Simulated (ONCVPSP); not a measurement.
Cs: pseudopotential generation

- system: caesium (Cs, Z = 55), core [Xe], reference valence 6s0.5 6p0.5, valence charge 1.
- method: ONCV potential, PBEsol, scalar-relativistic, made with ONCVPSP 4.0.1

**Input file**
```
# ATOM AND REFERENCE CONFIGURATION
# atsym  z   nc   nv     iexc    psfile
  Cs 55.00   11    2  -116133      upf
#
#   n    l    f
    1    0    2.00
    2    0    2.00
    2    1    6.00
    3    0    2.00
    3    1    6.00
    3    2   10.00
    4    0    2.00
    4    1    6.00
    4    2   10.00
    5    0    2.00
    5    1    6.00
    6    0    0.50
    6    1    0.50
#
# PSEUDOPOTENTIAL AND OPTIMIZATION
# lmax
    2
#
#   l,   rc,      ep,       ncon, nbas, qcut
    0    4.00    0.00    4    8    1.70
    1    3.65    0.00    5    8    2.30
    2    3.10    0.14    4    7    3.40
#
# LOCAL POTENTIAL
# lloc, lpopt,  rc(5),   dvloc0
    1    5    3.65    0.00
#
# VANDERBILT-KLEINMAN-BYLANDER PROJECTORs
# l, nproj, debl
    0    2    0.90
    1    0    1.10
    2    2    2.00
#
# MODEL CORE CHARGE
# icmod, fcfact, rcfact
    3    5.75    1.20
#
# LOG DERIVATIVE ANALYSIS
# epsh1, epsh2, depsh
   -2.00    5.00    0.02
#
# OUTPUT GRID
# rlmax, drl
    6.00    0.01
#
# TEST CONFIGURATIONS
# ncnf
    4
# nvcnf
#   n    l    f
    2
    6    0    1.00
    6    1    0.00
#
    2
    6    0    0.50
    6    1    0.00
#
    2
    6    0    0.00
    6    1    1.00
#
    3
    6    0    0.50
    6    1    0.00
    5    2    0.50
#
```

Hardware: 1 CPU thread, shared host.

Launched with:
```bash
oncvpsp.x < Cs.dat > Cs.out
```

**Output (extracts)**
```
ONCVPSP  (Optimized Norm-Conservinng Vanderbilt PSeudopotential)
scalar-relativistic version 4.0.1

ONCVPSP  (Optimized Norm-Conservinng Vanderbilt PSeudopotential)
scalar-relativistic version 4.0.1 03/01/2019

While it is not required under the terms of the GNU GPL, it is
suggested that you cite D. R. Hamann, Phys. Rev. B 88, 085117 (2013)
in any publication utilizing these pseudopotentials.

test_data: rc < rc(lloc) for l = 2.  Not allowed.
ERROR: test_data found   1 ERROR; stopping
```

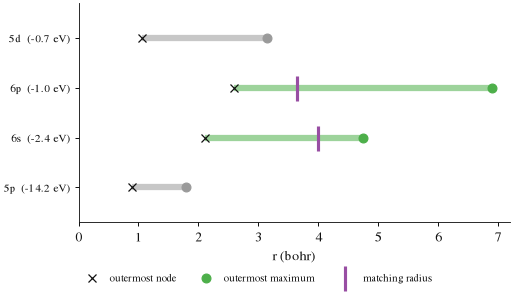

Fig. 1: Outer shells of the all-electron reference atom: each bar runs from the outermost node (or the nucleus) to the outermost maximum of u(r); the tick is the radius chosen for the pseudo-wave. Shells without a tick have no pseudo-wave of their own. Levels, nodes and maxima are from ld1.x, scalar-relativistic.

- Radii against the shells: 6s: 4.00 bohr, between node and maximum; 6p: 3.65 bohr, between node and maximum.

**Outcome**

| quantity | value |
| --- | --- |
| outcome | refused by the program |

**What went wrong**

The generator stopped with the message “test_data: rc < rc(lloc) for l = 2. Not allowed.”. In words: the input breaks a rule of the program: no channel may have a smaller radius than the local channel.

Run time: the ONCVPSP run behind this lasted 0.01 s of wall time on one thread (processor not recorded).
